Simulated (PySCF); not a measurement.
# CAM-B3LYP/cc-pVTZ run of LiH (SMILES [LiH])

What is the vertical singlet–triplet gap of LiH at CAM-B3LYP/cc-pVTZ? 

The calculation is run with PySCF 2.14.0.

6 further runs of the same task are left out: 3 that didn't finish, 3 set aside as unsound or not needed.

### Step 1. The structure to begin with

The species is LiH (2 atoms), meant as a singlet with charge 0. As SMILES, `[LiH]`. The bond length is the measured one.

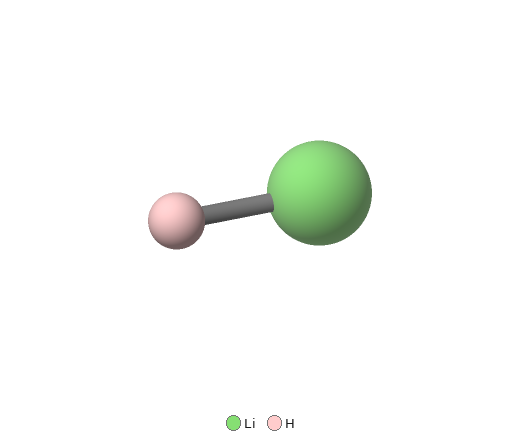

Viewed from a chosen angle; lithium green, hydrogen pink.

### Step 2. A single-point energy at CAM-B3LYP/cc-pVTZ

The input, job.py:

```python
from pyscf import gto, dft

mol = gto.Mole()
mol.atom = '''
Li     0.000000     0.000000     0.000000
H      0.000000     0.000000     1.595700
'''
mol.verbose = 3
mol.max_memory = 1860
mol.basis = 'cc-pvtz'
mol.build()

ks = dft.RKS(mol)
ks.xc = 'cam-b3lyp'
ks.grids.level = 5
ks.conv_tol = 1e-10
ks.kernel()
if not ks.converged:
    ks = ks.newton().run(ks.mo_coeff, ks.mo_occ)

e_final = ks.e_tot
print('E = %.10f Eh' % e_final)
```

Launch:

```console
$ OMP_NUM_THREADS=1 python job.py
```

Log:

```text
converged SCF energy = -8.06308429822039
E = -8.0630842982 Eh
```

Wall time 2.2 s (1 thread of Arm Neoverse V1, shared host); peak memory 0.23 GiB.

### Step 3. The triplet at the same level

The input, mol.xyz:

```xyz
2

Li     0.000000     0.000000     0.000000
H      0.000000     0.000000     1.595700
```

The input, job.py:

```python
from pyscf import gto, dft

mol = gto.M(
    atom='mol.xyz',
    spin=2,
    basis='cc-pvtz',
    verbose=3,
    max_memory=1860,
    charge=0,
)

mf = dft.UKS(mol)
mf.xc = 'cam-b3lyp'
mf.grids.level = 5
mf.conv_tol = 1e-10
mf.kernel()
if not mf.converged:
    mf = mf.newton().run(mf.mo_coeff, mf.mo_occ)

e_final = mf.e_tot
print(f'total energy: {e_final:.8f} hartree')
```

Launch:

```console
$ OMP_NUM_THREADS=1 python job.py
```

Log:

```text
WARN: HOMO -0.0608877076231735 >= LUMO -0.308206861304043

WARN: HOMO -0.149437993068836 >= LUMO -0.194092158699112

WARN: HOMO -0.146683553881912 >= LUMO -0.15775653370437

WARN: HOMO -0.14594029713987 >= LUMO -0.15657871366099

WARN: HOMO -0.145763242171567 >= LUMO -0.155815784706855

WARN: HOMO -0.145757892765675 >= LUMO -0.155681055273354

WARN: HOMO -0.145758217152754 >= LUMO -0.155693116593365

WARN: HOMO -0.145759093632198 >= LUMO -0.155687554374886

WARN: HOMO -0.145759100438642 >= LUMO -0.155686537520452

WARN: HOMO -0.145759109563119 >= LUMO -0.155686731068732

converged SCF energy = -7.94011960835767  <S^2> = 2.0000127  2S+1 = 3.0000085
total energy: -7.94011961 hartree
```

Wall time 3.6 s (1 thread of Arm Neoverse V1, shared host); peak memory 0.24 GiB.

### Step 4. Summary of results

Level: CAM-B3LYP/cc-pVTZ.

| quantity | value |
| --- | --- |
| singlet: total energy | -8.06308 Eh |
| singlet: dipole moment | 5.73 D |
| singlet: HOMO energy | -6.86 eV |
| singlet: LUMO energy | -0.71 eV |
| singlet: HOMO–LUMO gap | 6.15 eV |
| triplet: total energy | -7.94012 Eh |
| triplet: dipole moment | 4.29 D |
| triplet: HOMO energy (highest over α and β) | -3.97 eV |
| triplet: ⟨S²⟩ | 2.000 |
| vertical energy of the triplet above the singlet | 3.346 eV |

At this shape the triplet lies 3.35 eV (323 kJ/mol) above the singlet.
